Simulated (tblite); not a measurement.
Run report: C4H10ClGeN, relaxed scan

System: C4H10ClGeN.
Method: GFN2-xTB relaxed scan under a harmonic restraint, gas phase (tblite 0.8.0).

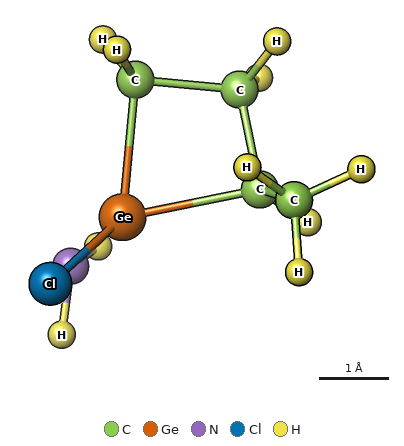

*The input geometry (ball-and-stick view, seen at a tilt). Sticks mark near contacts.*

## Input
```
{"job": {"xc": "GFN2-xTB", "basis": "xTB", "coordinate": [["t", [1, 2, 3, 4], 1.0]], "kind": "drive"}, "charge": 0, "multiplicity": 1}
C     -1.676481    -1.240079    -0.350704
C     -0.553318    -0.651760     0.480563
C     -0.791286     0.817546     0.882368
C      0.027351     1.638220    -0.130860
Ge     1.071692    -0.019839    -0.623804
N      2.817937    -0.054510    -0.045793
Cl     1.232463    -0.606732    -2.664609
H     -2.586310    -1.328807     0.243468
H     -1.886392    -0.608196    -1.212020
H     -1.405259    -2.229803    -0.713434
H     -0.364495    -1.294604     1.341852
H     -1.850178     1.074449     0.865021
H     -0.416789     0.991785     1.891362
H     -0.589376     2.001459    -0.950764
H      0.542988     2.491130     0.302206
H      3.367714    -0.860886    -0.306144
H      2.965624     0.140854     0.933371
```

The first line tells a small driver script what to run in tblite; the rest is the geometry in Å.

Launch command:
```bash
OMP_NUM_THREADS=1 python <driver script> task.json out
```

## Log
```
point  coordinate     E/eV
  0     -8.700     -628.13627
  1      0.000     -628.13527
  2      8.700     -628.14603
  3     17.100     -628.15861
```

## Key numbers

| quantity | value |
| --- | --- |
| outcome | converged |
| hardware | 1 CPU thread, shared host |
| wall time | 2.2 s |
| peak memory | 0.18 GiB |

Hardware: one thread of Arm Neoverse N1. The machine was shared with other jobs.
